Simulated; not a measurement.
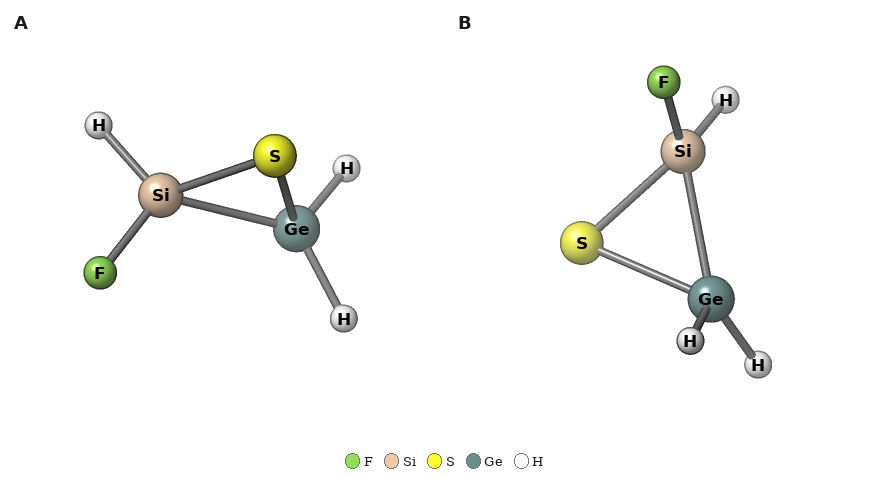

Depth is shown by fading: the farther an atom, the more it takes the colour of the background. Computed geometry: PBE0-D4/def2-TZVP optimisation.

### Can A be turned into B by a rotation alone?

No. They are enantiomers, mirror images that no rotation superimposes: A is F[Si@H]1[S][GeH2]1 (), B is F[Si@@H]1[S][GeH2]1 (). Their energies are equal.

Cost: the PBE0-D4/def2-TZVP relaxation behind this (7 atoms in its input) needed 29 s of wall time on 2 threads of AMD EPYC 7B13. The host was shared, and the program was a development build.
